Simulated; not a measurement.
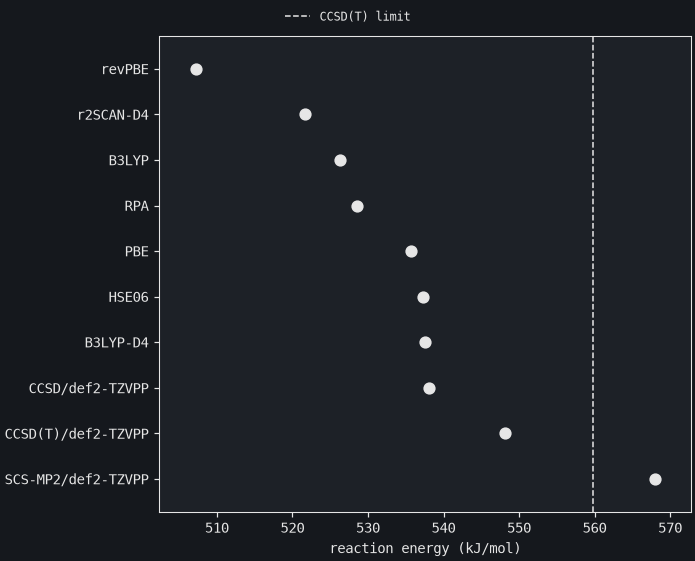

Electronic reaction energy of CH₆BNS (CNBS) → BH₂S ([BH]S) [doublet] + CH₄N (C[NH]) [doublet] (SMILES in brackets) at several levels (functionals in def2-TZVPP unless a basis is named), isolated molecules at PBE0-D4 triple-zeta geometries, minima by their frequencies, no zero-point or thermal terms. The line is frozen-core CCSD(T) at the basis limit (MP2 extrapolated from triple and quadruple zeta, plus CCSD(T) less MP2 in a smaller set). RPA holds a correlation term that converges slowly with the basis, so part of the distance to the limit is basis error. No dispersion term is added to revPBE, B3LYP, PBE and HSE06. The distance of CCSD/def2-TZVPP, CCSD(T)/def2-TZVPP and SCS-MP2/def2-TZVPP to the limit includes basis error. The limit lies 11.6 kJ/mol from CCSD(T)/def2-TZVPP, so the line itself is uncertain by a part of that.

Q: Which level comes closest to the line (CCSD(T) limit), and which misses most?

A: Closest SCS-MP2/def2-TZVPP (567.9 kJ/mol), against 559.7 kJ/mol; farthest revPBE (507.2 kJ/mol).

Q: What range do the values span, the line included?

A: From 507.2 kJ/mol (revPBE) to 567.9 kJ/mol (SCS-MP2/def2-TZVPP).

Known limits of this run: one conformer of each flexible molecule.
